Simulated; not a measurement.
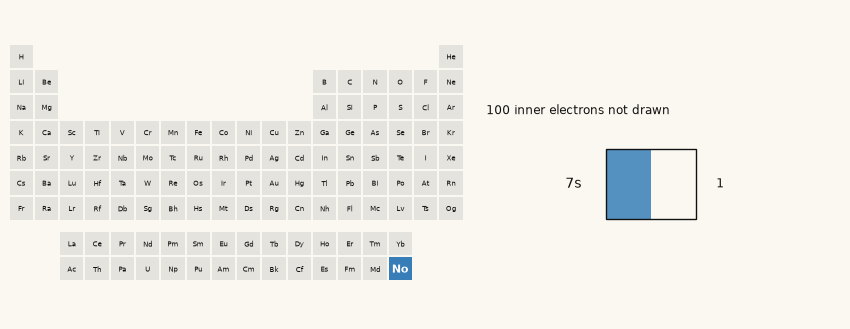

**Figure 1.** Left, the place of nobelium in the periodic table; right, the outer shells as the input fills them: a box for each of the 2l + 1 orbitals, shaded by the share of the shell that is filled, with the electron count at the right.

No⁺: atomic calculation

System: the nobelium ion No⁺ in the configuration [Rn] 5f14 7s1.
Method: Dirac Kohn-Sham, LDA (Slater exchange, Perdew-Wang correlation), spin-unpolarised, spherical densities, point nucleus (the in-house radial solver).

### Input
```
Z 102
configuration [Rn] 5f14 7s1
relativity Dirac
functional lda,pw
spin unpolarised
j_filling average
nucleus point
c 137.035999084
mixing 0.05
max_iterations 62
```

Energies in input and log are in hartree, lengths in bohr.

Hardware: 1 thread of Arm Neoverse N1, 69 GiB of memory available, shared host.

Launched within a batch (the task file carries these settings):
```bash
python <driver script> task.json out
```

### Output
```
1s1/2   1   2.0000       -5508.65059685
2s1/2   1   2.0000       -1071.75601804
2p1/2   1   2.0000       -1036.21800475
2p3/2   1   4.0000        -797.60410039
3s1/2   1   2.0000        -279.08768838
3p1/2   1   2.0000        -263.05926546
3p3/2   1   4.0000        -206.60022385
3d3/2   1   4.0000        -182.52302847
3d5/2   1   6.0000        -171.87022924
4s1/2   1   2.0000         -75.21422060
4p1/2   1   2.0000         -67.81137854
4p3/2   1   4.0000         -52.33871171
4d3/2   1   4.0000         -40.99079934
4d5/2   1   6.0000         -38.28421421
4f5/2   1   6.0000         -23.31408946
4f7/2   1   8.0000         -22.55312619
5s1/2   1   2.0000         -17.58072451
5p1/2   1   2.0000         -14.49684879
5p3/2   1   4.0000         -10.39582818
5d3/2   1   4.0000          -5.97591589
5d5/2   1   6.0000          -5.37655923
5f5/2   1   6.0000          -0.52110925
5f7/2   1   8.0000          -0.43510500
6s1/2   1   2.0000          -2.60981660
6p1/2   1   2.0000          -1.69305957
6p3/2   1   4.0000          -1.08169624
7s1/2   1   1.0000          -0.37241335
Etot -36793.87011539677
Ekin 48490.40738435536
Encl -98211.21415645392
Eh 13492.897266181059
Exc -565.9606094792694
err 1.0823089749761427e-09
it 31
```

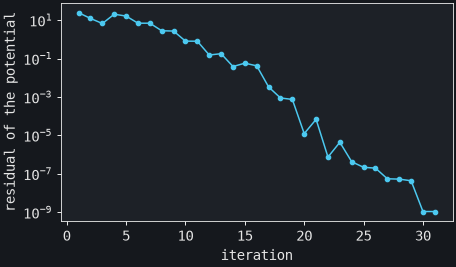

**Figure 2.** Convergence: residual of the potential against the iteration. The residual falls unevenly and jumps up by a factor of two or more 3 times on the way down. It goes from 24 to 1.1×10⁻⁹ in 31 steps.

### Outcome

| quantity | value |
| --- | --- |
| outcome | converged |
| total energy | −36793.8701 hartree |
| kinetic energy | 48490.4074 hartree |
| electron–nucleus energy | −98211.2142 hartree |
| Hartree energy | 13492.8973 hartree |
| exchange–correlation energy | −565.960609 hartree |
| radius at density 0.001 e/bohr³ | 4.29 bohr |
| SCF iterations | 31 |
| wall time | 0.54 s |

### What is odd here

A numerical setting was moved from its usual value: mixing factor beta = 0.05. The program ran to the end, and its total energy equals that of the same run with the usual input (−36793.87012 hartree) within 10⁻⁵ hartree, so the oddity leaves no trace in it.
